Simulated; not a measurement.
# Electron bands of MoSi₂P₄ monolayer

MoSi₂P₄ monolayer; a = 3.415 Å in the plane. The bands below were computed with PBE (a plane-wave cutoff of 420 eV and 18 × 18 × 1 k-points). Zero is the top of the valence band.

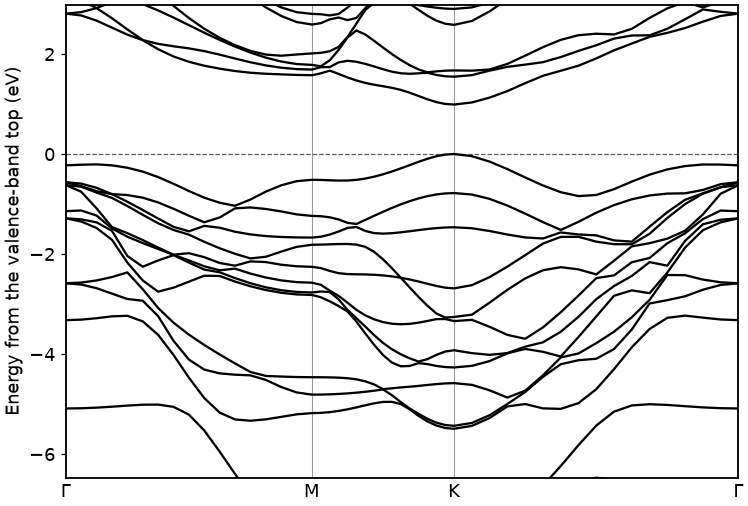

**Where on the path does the valence band peak?** At K.

**Where does the lowest empty state lie?** At K.

**Is the gap on this path direct, and how large is it?** Direct, 0.99 eV.

PBE as a rule gives too small a gap, so the measured one is probably larger. The run leaves out spin–orbit coupling, which splits some of these bands by up to a few tenths of an eV.

The run (SCF, bands and DOS, PBE-D3(BJ), Si2MoP4, 7 atoms, k-mesh 18×18×1, cutoff 420 eV) took 17 s on 2 threads of Intel Xeon Platinum 8559C (Emerald Rapids), shared host.
